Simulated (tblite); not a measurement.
## Geometry relaxation of C₂₀H₁₈S₂

- system: C₂₀H₁₈S₂
- method: GFN2-xTB geometry optimisation, gas phase (tblite 0.8.0)

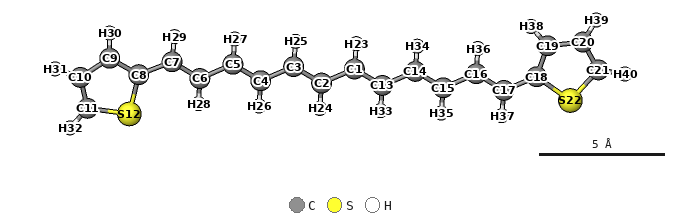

*The structure as given in the input (ball-and-stick view, seen at a tilt; atoms are numbered from 1 in the order of the input).*

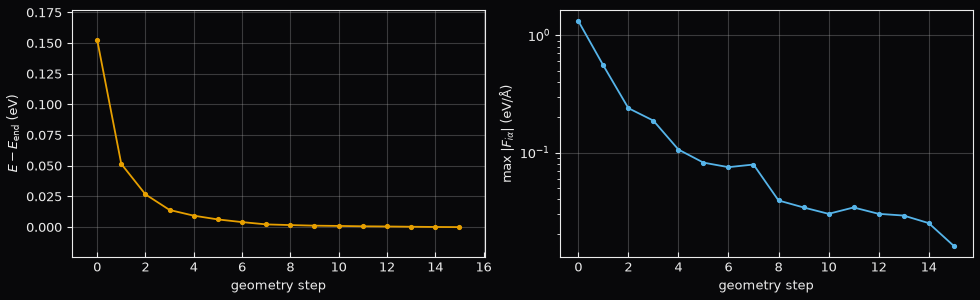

*Progress of the relaxation, step by step (steps are counted from 0).*

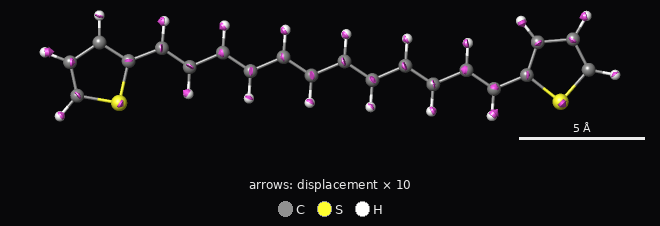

*The starting structure with the displacements as pink arrows, magnified 10 times (ball-and-stick view, seen on its broad side). The two geometries are laid on each other by the best rigid fit.*

Over 15 geometry steps the energy falls by 0.153 eV. Largest force component: 1.3 eV/Å at the start, 0.016 eV/Å at the end. The atom that moves furthest after the best rigid fit is H31 (0.039 Å). By element the largest moves are H 0.039 Å, S 0.030 Å, C 0.025 Å. Among the contacts that change: C15–C16 1.447 → 1.418 Å, C13–C14 1.441 → 1.415 Å, C1–C2 1.438 → 1.414 Å, C18–S22 1.726 → 1.745 Å. Among the angles that change: C16–C17–C18 123.0° → 125.3°, C7–C6–H28 121.2° → 119.1°. (Atoms are counted from 1 in the order of the input.)

The input that produced these results follows, with the program's output.

Input file
```
{"job": {"kind": "relax", "xc": "GFN2-xTB", "basis": "xTB"}, "charge": 0, "multiplicity": 1}
C     -0.705600     0.151400     0.117400
C      0.638100    -0.359700     0.128200
C      1.718300     0.392400    -0.144300
C      3.063800    -0.117200    -0.135100
C      4.136000     0.633400    -0.405700
C      5.486700     0.115400    -0.394900
C      6.559700     0.879400    -0.677000
C      7.917100     0.418800    -0.669800
C      9.043600     1.172600    -0.957100
C     10.256200     0.439400    -0.872800
C     10.037900    -0.871700    -0.528300
S      8.379400    -1.205200    -0.303400
C     -1.785300    -0.603300     0.404400
C     -3.131600    -0.089400     0.380700
C     -4.207300    -0.841500     0.664000
C     -5.560800    -0.331000     0.654300
C     -6.626000    -1.093600     0.930600
C     -7.963000    -0.594900     0.914100
C     -8.465900     0.672700     0.642400
C     -9.883000     0.748300     0.742600
C    -10.442900    -0.456100     1.091700
S     -9.258200    -1.670200     1.295300
H     -0.833900     1.208400    -0.128000
H      0.764200    -1.417300     0.387200
H      1.586800     1.447900    -0.397900
H      3.184700    -1.173400     0.127300
H      4.010500     1.687400    -0.663300
H      5.596500    -0.934800    -0.135700
H      6.410200     1.926000    -0.926700
H      8.993700     2.225900    -1.213700
H     11.245900     0.854400    -1.062100
H     10.772800    -1.651000    -0.391100
H     -1.655500    -1.654600     0.651100
H     -3.258400     0.960500     0.133400
H     -4.075100    -1.895400     0.914000
H     -5.673200     0.720900     0.390700
H     -6.483200    -2.144400     1.177300
H     -7.844900     1.521100     0.372200
H    -10.466400     1.639800     0.563300
H    -11.491700    -0.687600     1.237300
```

The first line tells a small driver script what to run in tblite; the rest is the geometry in Å.

Command:
```bash
OMP_NUM_THREADS=1 python <driver script> task.json out
```

Log
```
step      E/eV     max force
  0   -1587.84883    1.348
  1   -1587.95009    0.624
  2   -1587.97489    0.291
  3   -1587.98763    0.234
  4   -1587.99227    0.138
  5   -1587.99534    0.103
  6   -1587.99751    0.108
  7   -1587.99938    0.082
  8   -1587.99994    0.050
  9   -1588.00042    0.036
 10   -1588.00064    0.031
 11   -1588.00093    0.035
 12   -1588.00108    0.032
 13   -1588.00130    0.038
 14   -1588.00148    0.033
 15   -1588.00159    0.018
```

Trajectory as extended XYZ (Å, eV, eV/Å), 2 of the 16 frames kept, from step=0 to step=15
```
40
Properties=species:S:1:pos:R:3:forces:R:3 step=0 energy=-1587.84883
C    -0.7056    0.1514    0.1174    0.6380   0.0650  -0.0330
C     0.6381   -0.3597    0.1282   -0.7740  -0.2700   0.1890
C     1.7183    0.3924   -0.1443    0.7430   0.2070  -0.1610
C     3.0638   -0.1172   -0.1351   -1.1010  -0.4280   0.2760
C     4.1360    0.6334   -0.4057    1.2620   0.2790  -0.2400
C     5.4867    0.1154   -0.3949   -0.8050   0.2080   0.0590
C     6.5597    0.8794   -0.6770    0.2830  -0.1280   0.0330
C     7.9171    0.4188   -0.6698    0.3020   0.6910  -0.2400
C     9.0436    1.1726   -0.9571    0.2220  -0.1270   0.0470
C    10.2562    0.4394   -0.8728   -0.3070  -0.1110   0.0280
C    10.0379   -0.8717   -0.5283    0.4480   0.5680  -0.1590
S     8.3794   -1.2052   -0.3034   -0.2690  -0.5050   0.1500
C    -1.7853   -0.6033    0.4044   -0.7080   0.1330  -0.0600
C    -3.1316   -0.0894    0.3807    0.8980  -0.0260   0.0080
C    -4.2073   -0.8415    0.6640   -0.9810  -0.1420   0.1180
C    -5.5608   -0.3310    0.6543    1.3240   0.1360  -0.2130
C    -6.6260   -1.0936    0.9306   -0.3780  -0.1050   0.0400
C    -7.9630   -0.5949    0.9141   -0.3070   0.6580  -0.1050
C    -8.4659    0.6727    0.6424   -0.2750  -0.1760   0.0370
C    -9.8830    0.7483    0.7426    0.4560  -0.5170   0.0780
C   -10.4429   -0.4561    1.0917   -0.1210   0.5750  -0.1360
S    -9.2582   -1.6702    1.2953   -0.3020  -0.4760   0.1440
H    -0.8339    1.2084   -0.1280    0.0560  -0.3300   0.0550
H     0.7642   -1.4173    0.3872   -0.0640   0.4110  -0.1200
H     1.5868    1.4479   -0.3979    0.0790  -0.3310   0.0780
H     3.1847   -1.1734    0.1273   -0.0340   0.3760  -0.1180
H     4.0105    1.6874   -0.6633    0.0660  -0.2990   0.0790
H     5.5965   -0.9348   -0.1357    0.0810   0.1910  -0.0670
H     6.4102    1.9260   -0.9267    0.1110  -0.1260   0.0170
H     8.9937    2.2259   -1.2137    0.0300  -0.3220   0.0700
H    11.2459    0.8544   -1.0621   -0.4790  -0.1490   0.0830
H    10.7728   -1.6510   -0.3911   -0.2280   0.1730  -0.0310
H    -1.6555   -1.6546    0.6511   -0.0630   0.1870  -0.0310
H    -3.2584    0.9605    0.1334    0.0550  -0.1290   0.0150
H    -4.0751   -1.8954    0.9140   -0.0820   0.2800  -0.0530
H    -5.6732    0.7209    0.3907   -0.0050  -0.3110   0.1110
H    -6.4832   -2.1444    1.1773   -0.1360   0.2350  -0.0320
H    -7.8449    1.5211    0.3722   -0.2190  -0.2990   0.1050
H   -10.4664    1.6398    0.5633    0.1790  -0.1300   0.0300
H   -11.4917   -0.6876    1.2373    0.4070   0.0650  -0.0490
40
Properties=species:S:1:pos:R:3:forces:R:3 step=15 energy=-1588.00159
C    -0.6918    0.1486    0.1198    0.0030   0.0000  -0.0020
C     0.6293   -0.3563    0.1334    0.0090  -0.0010   0.0010
C     1.7319    0.3894   -0.1458    0.0070   0.0000   0.0010
C     3.0538   -0.1171   -0.1299    0.0100  -0.0030  -0.0020
C     4.1552    0.6275   -0.4094   -0.0030   0.0030   0.0000
C     5.4812    0.1247   -0.3940   -0.0040  -0.0030   0.0010
C     6.5687    0.8803   -0.6758    0.0010   0.0060   0.0000
C     7.9168    0.4274   -0.6745    0.0010   0.0090  -0.0030
C     9.0395    1.1720   -0.9553    0.0060   0.0030  -0.0020
C    10.2339    0.4377   -0.8713    0.0010  -0.0020   0.0010
C    10.0268   -0.8622   -0.5279   -0.0060   0.0030   0.0000
S     8.3616   -1.2176   -0.2990   -0.0010  -0.0080   0.0020
C    -1.7929   -0.5990    0.3992   -0.0020  -0.0020  -0.0010
C    -3.1150   -0.0946    0.3846   -0.0030   0.0000   0.0010
C    -4.2162   -0.8399    0.6631    0.0010  -0.0050   0.0030
C    -5.5378   -0.3273    0.6458    0.0010   0.0050  -0.0040
C    -6.6343   -1.0725    0.9241    0.0040   0.0050  -0.0020
C    -7.9758   -0.5952    0.9170   -0.0010   0.0060   0.0010
C    -8.4749    0.6579    0.6440   -0.0090   0.0040   0.0000
C    -9.8738    0.7336    0.7433   -0.0060   0.0010  -0.0010
C   -10.4455   -0.4522    1.0899    0.0080  -0.0020   0.0010
S    -9.2780   -1.6913    1.3031   -0.0100  -0.0090   0.0020
H    -0.8183    1.1949   -0.1298   -0.0040   0.0060  -0.0020
H     0.7547   -1.4024    0.3834    0.0060  -0.0100   0.0030
H     1.6066    1.4356   -0.3965    0.0000   0.0040  -0.0010
H     3.1789   -1.1627    0.1221    0.0040  -0.0090   0.0020
H     4.0319    1.6734   -0.6620   -0.0100   0.0070  -0.0010
H     5.6171   -0.9198   -0.1420    0.0060  -0.0010  -0.0010
H     6.4384    1.9256   -0.9283   -0.0100   0.0030   0.0000
H     8.9969    2.2154   -1.2133   -0.0040   0.0000   0.0000
H    11.2072    0.8561   -1.0580    0.0000  -0.0080   0.0020
H    10.7534   -1.6390   -0.3938   -0.0140   0.0000   0.0010
H    -1.6669   -1.6451    0.6491    0.0050  -0.0050   0.0010
H    -3.2414    0.9516    0.1341    0.0030   0.0030  -0.0010
H    -4.0955   -1.8859    0.9146    0.0060  -0.0090   0.0010
H    -5.6505    0.7181    0.3933   -0.0160   0.0090   0.0000
H    -6.5088   -2.1179    1.1753    0.0100  -0.0020   0.0000
H    -7.8552    1.4956    0.3810   -0.0030  -0.0020   0.0000
H   -10.4370    1.6326    0.5647   -0.0010  -0.0010   0.0010
H   -11.4841   -0.6763    1.2341    0.0140   0.0070  -0.0030
```

Key numbers

| quantity | value |
| --- | --- |
| outcome | converged |
| total energy | −1588.0016 eV |
| HOMO | −9.38 eV |
| LUMO | −8.13 eV |
| point group | Cs |
| dipole moment | 1.78 D |
| hardware | 1 CPU thread, shared host |
| wall time | 0.65 s |
| peak memory | 0.19 GiB |

Hardware used: one thread of Intel Xeon Platinum 8488C. The machine was shared with other jobs.
